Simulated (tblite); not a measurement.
**Run report: C₄H₉FO₂Si₂, geometry relaxation**

C₄H₉FO₂Si₂, computed with GFN2-xTB geometry optimisation, gas phase (tblite 0.8.0).

It belongs to a series of runs on one base structure; here: SiH2 inserted into a C-Si bond.

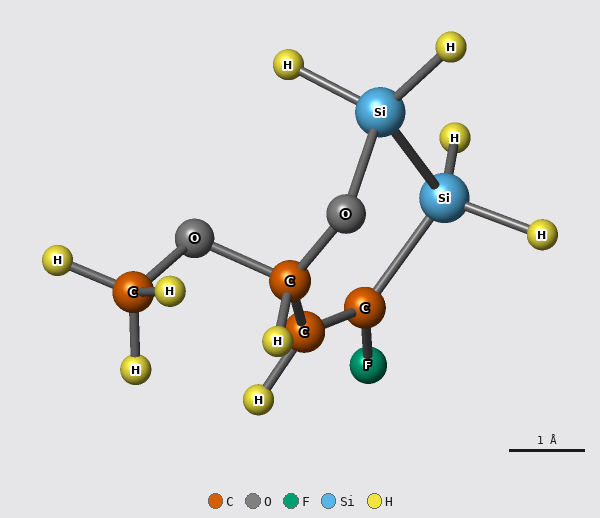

Figure 1. The structure as given in the input (ball-and-stick view, seen at a tilt).

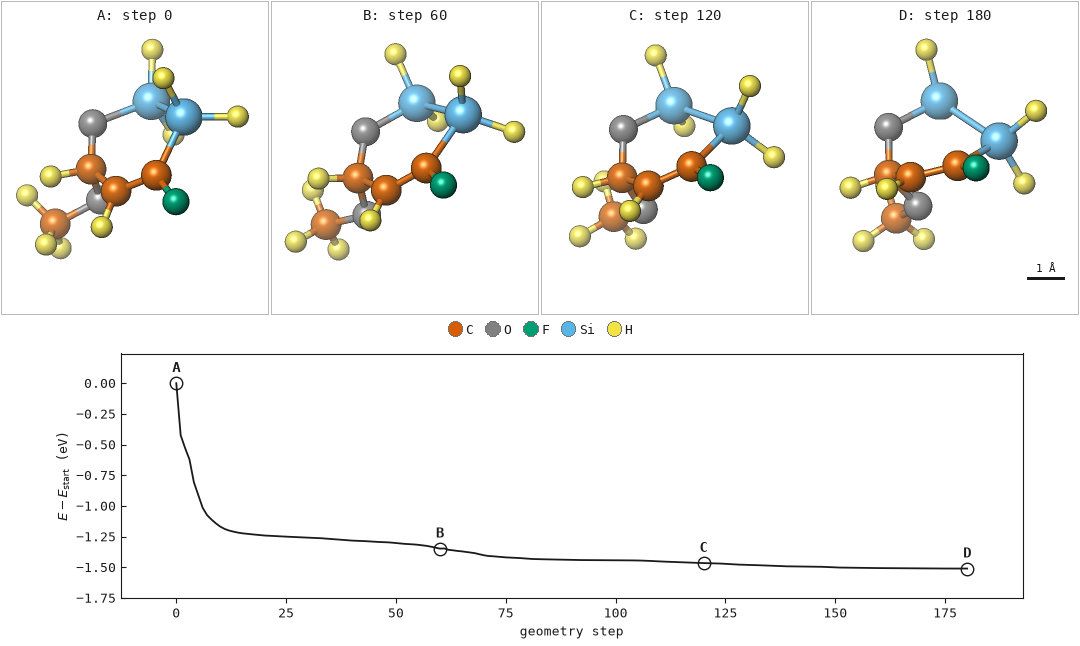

Figure 2. Frames of the relaxation (ball-and-stick view, seen at a tilt) above the curves, on which the letters mark them (steps are counted from 0).

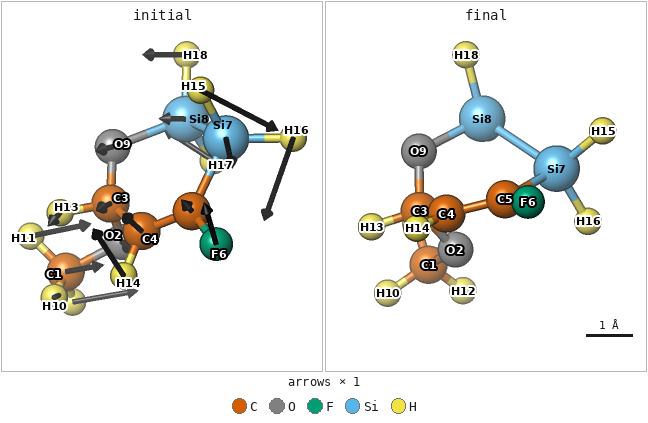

Figure 3. Before (left) and after (right) the relaxation, at one scale (ball-and-stick view, seen at a tilt). The black arrows give the displacements, at true length. After 180 geometry steps the energy has fallen by 1.510 eV. Largest force component: 3.2 eV/Å at the start, 0.007 eV/Å at the end. The largest move after the best rigid fit is that of H16, 2.29 Å. By element the largest moves are H 2.29 Å, F 1.04 Å, Si 0.92 Å, C 0.89 Å, O 0.73 Å. Distances before and after: Si8–O9 1.732 → 1.644 Å, C3–C4 1.431 → 1.504 Å, C5–Si7 1.832 → 1.904 Å, Si7–Si8 2.244 → 2.312 Å. Among the angles that change: C4–C3–O9 130.7° → 112.0°, O9–Si8–H18 113.8° → 98.9°, Si8–Si7–H15 105.1° → 117.8°. (Atoms are counted from 1 in the order of the input.)

These pictures come from the run below.

Input:
```
{"job": {"kind": "relax", "xc": "GFN2-xTB", "basis": "xTB"}, "charge": 0, "multiplicity": 1}
C      2.661200    -0.743300    -0.337800
O      1.276600    -0.862300    -0.025900
C      0.665200     0.339000    -0.430400
C     -0.137200     0.004100    -1.567000
C     -1.473800    -0.051800    -1.659000
F     -2.085600    -0.409900    -2.842900
Si    -2.455800     0.396000    -0.179000
Si    -1.018500     0.340000     1.543900
O      0.353100     0.970700     0.694400
H      2.673500    -0.598400    -1.436700
H      3.029200     0.180700     0.123100
H      3.187500    -1.660600    -0.022800
H      1.546600     0.904000    -0.845800
H      0.382100    -0.284800    -2.516200
H     -2.820600     1.830500    -0.333400
H     -3.642000    -0.439800     0.035300
H     -0.720700    -1.054100     1.852500
H     -1.429500     1.146600     2.671200
```

The first line tells a small driver script what to run in tblite; the rest is the geometry in Å.

Run as:
```bash
OMP_NUM_THREADS=1 python <driver script> task.json out
```

The program's output:
```
step      E/eV     max force
  0    -801.08668    4.156
  1    -801.51096    2.158
  2    -801.61480    1.479
  3    -801.70809    0.805
  4    -801.89311    0.881
  5    -801.99692    0.922
  6    -802.10177    0.711
  7    -802.16125    0.538
  8    -802.19752    0.450
  9    -802.22834    0.466
 10    -802.25517    0.392
 11    -802.27424    0.436
 12    -802.28717    0.307
 13    -802.29625    0.254
 14    -802.30404    0.225
 15    -802.30967    0.164
 16    -802.31380    0.149
 17    -802.31730    0.171
 18    -802.32100    0.161
 19    -802.32474    0.171
 20    -802.32769    0.122
 21    -802.32974    0.110
 22    -802.33147    0.108
 23    -802.33334    0.107
 24    -802.33532    0.119
 25    -802.33709    0.102
 26    -802.33865    0.125
 27    -802.34038    0.134
 28    -802.34237    0.113
 29    -802.34411    0.111
 30    -802.34536    0.082
 31    -802.34647    0.084
 32    -802.34794    0.100
 33    -802.35015    0.135
 34    -802.35288    0.147
 35    -802.35558    0.116
 36    -802.35800    0.111
 37    -802.36053    0.140
 38    -802.36378    0.176
 39    -802.36706    0.157
 40    -802.36924    0.110
 41    -802.37074    0.103
 42    -802.37208    0.105
 43    -802.37378    0.151
 44    -802.37615    0.147
 45    -802.37846    0.133
 46    -802.38021    0.104
 47    -802.38150    0.107
 48    -802.38324    0.135
 49    -802.38573    0.155
 50    -802.38940    0.179
 51    -802.39294    0.154
 52    -802.39599    0.104
 53    -802.39811    0.129
 54    -802.40041    0.127
 55    -802.40333    0.141
 56    -802.40810    0.193
 57    -802.41228    0.208
 58    -802.41914    0.203
 59    -802.42702    0.219
 60    -802.43450    0.241
 61    -802.43333    0.399
 62    -802.44483    0.244
 63    -802.44842    0.180
 64    -802.45364    0.144
 65    -802.45707    0.136
 66    -802.46147    0.157
 67    -802.46675    0.159
 68    -802.47192    0.215
 69    -802.48072    0.214
 70    -802.48848    0.191
 71    -802.49461    0.148
 72    -802.49673    0.162
 73    -802.50001    0.119
 74    -802.50315    0.110
 75    -802.50604    0.088
 76    -802.50766    0.090
 77    -802.50920    0.093
 78    -802.51115    0.108
 79    -802.51389    0.095
 80    -802.51675    0.119
 81    -802.51899    0.098
 82    -802.52026    0.081
 83    -802.52108    0.075
 84    -802.52189    0.071
 85    -802.52292    0.063
 86    -802.52387    0.062
 87    -802.52467    0.064
 88    -802.52547    0.053
 89    -802.52635    0.055
 90    -802.52713    0.054
 91    -802.52756    0.041
 92    -802.52777    0.033
 93    -802.52795    0.035
 94    -802.52823    0.045
 95    -802.52857    0.042
 96    -802.52886    0.036
 97    -802.52904    0.031
 98    -802.52916    0.026
 99    -802.52929    0.028
100    -802.52947    0.039
101    -802.52971    0.045
102    -802.52998    0.051
103    -802.53030    0.046
104    -802.53071    0.052
105    -802.53129    0.061
106    -802.53216    0.085
107    -802.53346    0.116
108    -802.53522    0.131
109    -802.53723    0.109
110    -802.53907    0.098
111    -802.54046    0.102
112    -802.54189    0.110
113    -802.54287    0.132
114    -802.54479    0.090
115    -802.54578    0.098
116    -802.54708    0.089
117    -802.54833    0.121
118    -802.55007    0.119
119    -802.55125    0.098
120    -802.55233    0.094
121    -802.55294    0.085
122    -802.55394    0.073
123    -802.55530    0.083
124    -802.55660    0.107
125    -802.55885    0.118
126    -802.56120    0.095
127    -802.56345    0.106
128    -802.56489    0.066
129    -802.56587    0.070
130    -802.56600    0.192
131    -802.56780    0.081
132    -802.56869    0.076
133    -802.57053    0.095
134    -802.57207    0.088
135    -802.57373    0.153
136    -802.57576    0.091
137    -802.57726    0.071
138    -802.57850    0.070
139    -802.57887    0.084
140    -802.57952    0.055
141    -802.57984    0.059
142    -802.58022    0.041
143    -802.58080    0.043
144    -802.58119    0.045
145    -802.58172    0.047
146    -802.58223    0.049
147    -802.58296    0.076
148    -802.58410    0.092
149    -802.58581    0.092
150    -802.58767    0.096
151    -802.58893    0.073
152    -802.58949    0.072
153    -802.58987    0.053
154    -802.59030    0.044
155    -802.59079    0.054
156    -802.59134    0.054
157    -802.59178    0.064
158    -802.59233    0.052
159    -802.59284    0.044
160    -802.59324    0.043
161    -802.59353    0.033
162    -802.59372    0.029
163    -802.59389    0.041
164    -802.59408    0.043
165    -802.59433    0.049
166    -802.59461    0.042
167    -802.59493    0.043
168    -802.59527    0.042
169    -802.59562    0.045
170    -802.59597    0.034
171    -802.59626    0.032
172    -802.59655    0.029
173    -802.59670    0.023
174    -802.59679    0.016
175    -802.59686    0.018
176    -802.59692    0.016
177    -802.59698    0.021
178    -802.59703    0.020
179    -802.59707    0.011
180    -802.59709    0.008
```

Trajectory as extended XYZ (Å, eV, eV/Å), 6 of the 181 frames kept, from step=0 to step=180:
```
18
Properties=species:S:1:pos:R:3:forces:R:3 step=0 energy=-801.08668
C     2.6612   -0.7433   -0.3378   -0.3590  -0.6310  -0.3020
O     1.2766   -0.8623   -0.0259    1.2310  -1.1500  -0.0350
C     0.6652    0.3390   -0.4304    3.2440   0.1900   0.0110
C    -0.1372    0.0041   -1.5670   -2.5860  -0.6520  -3.1870
C    -1.4738   -0.0518   -1.6590    0.7660  -0.2250  -0.7860
F    -2.0856   -0.4099   -2.8429    0.5960   0.1500   0.6540
Si   -2.4558    0.3960   -0.1790   -1.7830   0.8420   0.7740
Si   -1.0185    0.3400    1.5439    1.1990  -0.1480  -0.5400
O     0.3531    0.9707    0.6944   -2.8370   0.8830   2.0180
H     2.6735   -0.5984   -1.4367    0.7120  -0.4280   0.2630
H     3.0292    0.1807    0.1231    0.4430  -0.4200   0.2470
H     3.1875   -1.6606   -0.0228   -0.2490   0.5560  -0.1260
H     1.5466    0.9040   -0.8458   -0.8270   0.6780  -0.0940
H     0.3821   -0.2848   -2.5162    0.0520   0.3150   1.0790
H    -2.8206    1.8305   -0.3334   -0.2420  -0.2380  -0.2380
H    -3.6420   -0.4398    0.0353   -0.0270   0.0500  -0.2870
H    -0.7207   -1.0541    1.8525    0.1950  -0.0020   0.4000
H    -1.4295    1.1466    2.6712    0.4720   0.2310   0.1490
18
Properties=species:S:1:pos:R:3:forces:R:3 step=36 energy=-802.35800
C     2.8280   -0.8225   -0.3422    0.0020   0.0160   0.0260
O     1.4242   -0.8578   -0.2242    0.0120  -0.0350   0.0020
C     0.7528    0.3573   -0.4886    0.0390  -0.0260   0.0000
C    -0.2149    0.0862   -1.6111    0.0490  -0.0990   0.0060
C    -1.5404    0.0644   -1.5760    0.0330   0.0930  -0.0280
F    -2.1625   -0.2846   -2.7387   -0.0310   0.0280   0.0210
Si   -2.6916    0.4382   -0.1064   -0.0290  -0.0310   0.0470
Si   -1.0693    0.3227    1.5306    0.0010   0.0200  -0.0520
O     0.2218    0.8576    0.6795    0.0500   0.0560  -0.0180
H     3.1271   -0.7189   -1.3921    0.0270  -0.0330   0.0130
H     3.2687   -0.0046    0.2344   -0.0430   0.0600   0.0510
H     3.1946   -1.7668    0.0548   -0.0420  -0.0460  -0.0550
H     1.4904    1.1058   -0.8332   -0.0760   0.0130  -0.0440
H     0.2919   -0.2094   -2.5225    0.0210   0.0560  -0.0190
H    -3.3315    1.7361   -0.3842    0.0170  -0.0480  -0.0240
H    -3.7319   -0.5919   -0.1942   -0.0330   0.0050   0.0180
H    -0.8550   -1.0337    2.0482    0.0190   0.0260   0.0700
H    -1.0113    1.3282    2.5895   -0.0160  -0.0550  -0.0140
18
Properties=species:S:1:pos:R:3:forces:R:3 step=72 energy=-802.49673
C     2.6083   -0.9292   -0.0270   -0.0690   0.0630   0.0400
O     1.3669   -0.9257   -0.7043   -0.0080   0.0100   0.0540
C     0.7967    0.3495   -0.8241    0.0070   0.0130   0.0040
C    -0.2884    0.2311   -1.8599    0.0210   0.0100  -0.0060
C    -1.5998    0.1769   -1.6626    0.0200  -0.0680   0.0140
F    -2.3659    0.0521   -2.7832   -0.0330   0.0210   0.0540
Si   -2.5617    0.1854   -0.0114   -0.0050   0.0140  -0.0440
Si   -0.7789    0.4241    1.4235    0.0170   0.0200  -0.0830
O     0.4160    0.8688    0.4001    0.0680   0.0400   0.0040
H     3.3674   -0.3717   -0.5956   -0.0800  -0.1400   0.0200
H     2.5022   -0.4666    0.9584    0.0440  -0.0370   0.0440
H     2.8918   -1.9757    0.0806    0.0250   0.1070  -0.0490
H     1.5648    1.0509   -1.2121   -0.0370   0.0110   0.0210
H     0.1152    0.1519   -2.8621   -0.0790   0.0070  -0.0150
H    -3.4767    1.3342   -0.0467   -0.0330   0.0370  -0.0790
H    -3.4193   -1.0075   -0.0308    0.0920  -0.0150  -0.0050
H    -0.3969   -0.7554    2.2066    0.0200  -0.0410   0.0140
H    -0.7504    1.6132    2.2742    0.0310  -0.0500   0.0130
18
Properties=species:S:1:pos:R:3:forces:R:3 step=108 energy=-802.53522
C     2.4398   -0.9758    0.0915    0.0250   0.0320  -0.0140
O     1.2192   -0.9065   -0.6182    0.0890  -0.0160  -0.0310
C     0.7994    0.4026   -0.8858    0.0190  -0.0320   0.0250
C    -0.2865    0.3141   -1.9284   -0.0270   0.1150   0.0570
C    -1.5871    0.1981   -1.6875    0.0440   0.0160  -0.0150
F    -2.3986    0.1461   -2.7787   -0.0450  -0.0150   0.0040
Si   -2.4761    0.1073   -0.0019   -0.0330  -0.0330  -0.0260
Si   -0.6636    0.4996    1.3579    0.0030   0.0610   0.0560
O     0.4427    1.0526    0.2838   -0.0160   0.0680  -0.0100
H     3.2356   -0.4541   -0.4548   -0.0230  -0.0560  -0.0280
H     2.3545   -0.5239    1.0858   -0.0420  -0.0600  -0.0390
H     2.6809   -2.0337    0.1755   -0.0180   0.0390   0.0290
H     1.6423    0.9867   -1.3066   -0.0360  -0.0280   0.0180
H     0.0710    0.3465   -2.9504    0.0000  -0.0400   0.0430
H    -3.5582    1.1046   -0.0415    0.0400  -0.0240  -0.0380
H    -3.1116   -1.2160    0.0374   -0.0030  -0.0100  -0.0130
H    -0.1885   -0.6878    2.0826    0.0240  -0.0060   0.0070
H    -0.6241    1.6458    2.2630   -0.0020  -0.0130  -0.0250
18
Properties=species:S:1:pos:R:3:forces:R:3 step=144 energy=-802.58119
C     2.0964   -1.1746    0.1215    0.0330   0.0080  -0.0150
O     0.9165   -0.8395   -0.5824    0.0140   0.0150   0.0080
C     0.8150    0.5206   -0.9131   -0.0070   0.0000   0.0170
C    -0.2548    0.6406   -1.9653    0.0110  -0.0120   0.0080
C    -1.5076    0.2826   -1.7160    0.0080   0.0160  -0.0020
F    -2.4124    0.4042   -2.7208    0.0020   0.0060   0.0240
Si   -2.1605   -0.2625   -0.0120   -0.0150  -0.0040  -0.0010
Si   -0.5656    0.7393    1.3235    0.0120   0.0080  -0.0020
O     0.5314    1.2744    0.2219    0.0150   0.0080  -0.0070
H     2.9462   -1.2590   -0.5658   -0.0320   0.0030  -0.0100
H     2.3290   -0.4253    0.8823   -0.0320  -0.0210   0.0230
H     1.9101   -2.1355    0.5969    0.0160  -0.0010  -0.0200
H     1.7729    0.8982   -1.3097   -0.0160  -0.0310   0.0190
H     0.0533    1.0007   -2.9356   -0.0030  -0.0090  -0.0230
H    -3.5355    0.2549    0.0481    0.0000  -0.0190  -0.0020
H    -2.2212   -1.7296   -0.0204    0.0040   0.0090  -0.0170
H     0.0672   -0.1954    2.2700    0.0040   0.0240   0.0060
H    -0.7892    2.0121    2.0004   -0.0130   0.0000  -0.0050
18
Properties=species:S:1:pos:R:3:forces:R:3 step=180 energy=-802.59709
C     1.9993   -1.2541    0.1201   -0.0050   0.0030  -0.0040
O     0.8474   -0.8495   -0.5907   -0.0010  -0.0030   0.0070
C     0.8241    0.5115   -0.9245   -0.0010  -0.0030  -0.0030
C    -0.2471    0.6826   -1.9664   -0.0040   0.0030  -0.0040
C    -1.4872    0.2970   -1.6984   -0.0060  -0.0030  -0.0050
F    -2.4346    0.4639   -2.6538    0.0010   0.0000   0.0000
Si   -2.0402   -0.3425    0.0071   -0.0010   0.0060   0.0010
Si   -0.5625    0.8775    1.3006    0.0040   0.0030   0.0010
O     0.5865    1.2968    0.2018    0.0020   0.0010   0.0030
H     2.8880   -1.1761   -0.5156    0.0050  -0.0030   0.0030
H     2.1464   -0.6485    1.0180    0.0040   0.0010   0.0000
H     1.8359   -2.2929    0.3983    0.0000  -0.0010  -0.0030
H     1.8020    0.8264   -1.3238    0.0070   0.0040   0.0000
H     0.0394    1.1035   -2.9185    0.0030  -0.0020  -0.0010
H    -3.4681   -0.0067    0.0968   -0.0060  -0.0020   0.0010
H    -1.9122   -1.8033   -0.0095    0.0010  -0.0010  -0.0010
H     0.0717    0.1122    2.3862    0.0040  -0.0040   0.0040
H    -0.8976    2.2086    1.7960   -0.0050   0.0010   0.0000
```

Summary:

```csv
quantity,value
outcome,converged
total energy,−802.5971 eV
hardware,"1 CPU thread, shared host"
wall time,2.9 s
peak memory,0.18 GiB
```

Hardware used: one thread of Arm Neoverse N1. The machine was shared with other jobs.
